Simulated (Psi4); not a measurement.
# HfO2 (SMILES [O]=[Hf]=[O]) at MN15/def2-TZVP (core potential, sweep point 3)

Aim: the vertical electron affinity of HfO2 at MN15/def2-TZVP (core potential, sweep point 3), from 2 runs. The job is set up through a Python script.

The calculation is run with Psi4 1.11.

## (1) The structure to begin with

The species is HfO2 (3 atoms), meant as a singlet with charge 0. As SMILES, `[O]=[Hf]=[O]`. Geometry: a GFN2-xTB relaxation, a rough one for these elements and not checked as a minimum.

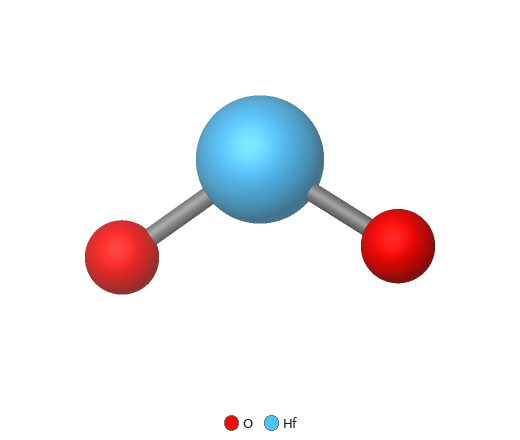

Viewed from a chosen angle; oxygen red, hafnium blue.

## (2) The energy at MN15/def2-TZVP (core potential, sweep point 3)

The input, hfo2.py:

```python
import psi4

psi4.set_memory('1600 MB')
psi4.set_num_threads(1)
psi4.core.set_output_file('psi4.out', False)

geom = psi4.geometry("""
0 1
O      1.31241479     2.42931852     0.78911184
Hf     0.63147088    -0.86919843     0.63693219
O     -1.94388568    -1.56012009    -1.42604403
units bohr
symmetry c1
""")

psi4.set_options({
    'basis': 'def2-TZVP',
    'reference': 'rks',
    'puream': True,
    'scf_type': 'pk',
    'dft_radial_points': 99,
    'dft_spherical_points': 590,
})

energy_value = psi4.energy("mn15")
print('E =', round(energy_value, 9))
```

The run is started by

```bash
python hfo2.py
```

psi4.out, shortened:

```text
[...]
    !!!  WARNING: ECP capability is in beta. Please check occupations closely.  !!!
[...]
  Running in c1 symmetry.
[...]
  Nuclear repulsion =   68.366085894076377
[...]
  Multiplicity = 1
[...]
  Nalpha       = 14
  Nbeta        = 14
[...]
    Number of basis functions: 102
[...]
   @RKS iter   1:  -197.48598251062643   -1.43510e-01   1.42740e-02 DIIS/ADIIS
[...]
   @RKS iter  11:  -198.34159440884207   -7.09005e-08   3.67308e-07 DIIS
[...]
    Orbital Energies [Eh]
    ---------------------
    Doubly Occupied:
       1A    -18.748456     2A    -18.748434     3A     -2.493831
       4A     -1.357284     5A     -1.352665     6A     -1.348999
       7A     -0.868973     8A     -0.843856     9A     -0.359734
      10A     -0.339498    11A     -0.337420    12A     -0.317715
      13A     -0.312459    14A     -0.278704
[...]
  @RKS Final Energy:  -198.34159440884207
   => Energetics <=
    Nuclear Repulsion Energy =             68.3660858940763774
    One-Electron Energy =                -424.5611641147312412
    Two-Electron Energy =                 171.2047176106429163
    DFT Exchange-Correlation Energy =     -13.3512337988301315
    Empirical Dispersion Energy =           0.0000000000000000
    VV10 Nonlocal Energy =                  0.0000000000000000
    Total Energy =                       -198.3415944088420702
[...]
 Multipole Moments:
 ------------------------------------------------------------------------------------
     Multipole            Electronic (a.u.)      Nuclear  (a.u.)        Total (a.u.)
 ------------------------------------------------------------------------------------
 L = 1.  Multiply by 2.5417464519 to convert [e a0] to [Debye]
 Dipole X            :         18.0666097          -15.7697935            2.2968162
 Dipole Y            :        -17.6687737           15.4223567           -2.2464170
 Dipole Z            :          0.0000011            0.0000000            0.0000011
 Magnitude           :                                                    3.2127487
[...]
```

Standard output:

```text
E = -198.341594409
```

Run time: 13 s. Hardware: 1 thread of Intel Xeon 6975P-C (Granite Rapids), shared host; peak memory 0.67 GiB.

## (3) The doublet anion

The input, job.py:

```python
import psi4

psi4.set_memory(1600000000)
psi4.set_num_threads(1)
psi4.core.set_output_file('run.log', False)

molecule = psi4.geometry("""
-1 2
O      1.31241479     2.42931852     0.78911184
Hf     0.63147088    -0.86919843     0.63693219
O     -1.94388568    -1.56012009    -1.42604403
units bohr
symmetry c1
""")

options = {'basis': 'def2-TZVP', 'reference': 'uks', 'puream': True, 'scf_type': 'pk', 'dft_radial_points': 99, 'dft_spherical_points': 590, 'maxiter': 150}
psi4.set_options(options)

energy_value = psi4.energy("MN15", molecule=molecule)
print(f'MN15 energy: {energy_value:.10f} Eh')
```

The run is started by

```bash
python job.py
```

run.log, shortened:

```text
[...]
    !!!  WARNING: ECP capability is in beta. Please check occupations closely.  !!!
[...]
  Running in c1 symmetry.
[...]
  Nuclear repulsion =   68.366085894076377
[...]
  Multiplicity = 2
[...]
  Nalpha       = 15
  Nbeta        = 14
[...]
    Number of basis functions: 102
[...]
   @UKS iter   1:  -197.57903141438564   -2.36559e-01   1.42045e-02 ADIIS/DIIS
[...]
   @UKS iter  11:  -198.41755567305498   -3.66693e-07   5.64293e-07 DIIS
[...]
   @S^2 Observed:                7.515151392E-01
[...]
    Orbital Energies [Eh]
    ---------------------
    Alpha Occupied:
       1A    -18.543723     2A    -18.543701     3A     -2.264440
       4A     -1.131624     5A     -1.124303     6A     -1.119173
       7A     -0.667714     8A     -0.641137     9A     -0.159607
      10A     -0.140198    11A     -0.134443    12A     -0.118376
      13A     -0.115626    14A     -0.081463    15A     -0.028705
    Alpha Virtual:
      16A      0.134454    17A      0.146794    18A      0.196433
      19A      0.247550    20A      0.255179    21A      0.257806
      22A      0.310958    23A      0.346308    24A      0.353556
      25A      0.372667    26A      0.377021    27A      0.380573
[...]
  @UKS Final Energy:  -198.41755567305498
   => Energetics <=
    Nuclear Repulsion Energy =             68.3660858940763774
    One-Electron Energy =                -430.4818749277055758
    Two-Electron Energy =                 177.1575977963117623
    DFT Exchange-Correlation Energy =     -13.4593644357375304
    Empirical Dispersion Energy =           0.0000000000000000
    VV10 Nonlocal Energy =                  0.0000000000000000
    Total Energy =                       -198.4175556730549772
[...]
 Multipole Moments:
 ------------------------------------------------------------------------------------
     Multipole            Electronic (a.u.)      Nuclear  (a.u.)        Total (a.u.)
 ------------------------------------------------------------------------------------
 L = 1.  Multiply by 2.5417464519 to convert [e a0] to [Debye]
 Dipole X            :         17.2407810          -15.7697935            1.4709875
 Dipole Y            :        -16.8612099           15.4223567           -1.4388532
 Dipole Z            :          0.0000021            0.0000000            0.0000021
 Magnitude           :                                                    2.0576936
[...]
```

Standard output:

```text
MN15 energy: -198.4175556731 Eh
```

It took 18 s on 1 thread of Intel Xeon 6975P-C (Granite Rapids), shared host; peak memory 0.68 GiB.

## (4) Results

Level: MN15/def2-TZVP (core potential, sweep point 3).

| quantity | value |
| --- | --- |
| singlet HfO2: total energy | -198.34159 Eh |
| singlet HfO2: dipole moment | 8.17 D |
| singlet HfO2: HOMO energy | -7.58 eV |
| singlet HfO2: LUMO energy | -2.72 eV |
| singlet HfO2: HOMO–LUMO gap | 4.86 eV |
| doublet anion: total energy | -198.41756 Eh |
| doublet anion: HOMO energy (highest over α and β) | -0.78 eV |
| doublet anion: LUMO energy (lowest over α and β) | 2.43 eV |
| doublet anion: ⟨S²⟩ | 0.752 |
| vertical electron affinity (to the doublet anion) | 2.067 eV |

At fixed nuclei the extra electron is bound by 2.07 eV (199 kJ/mol).
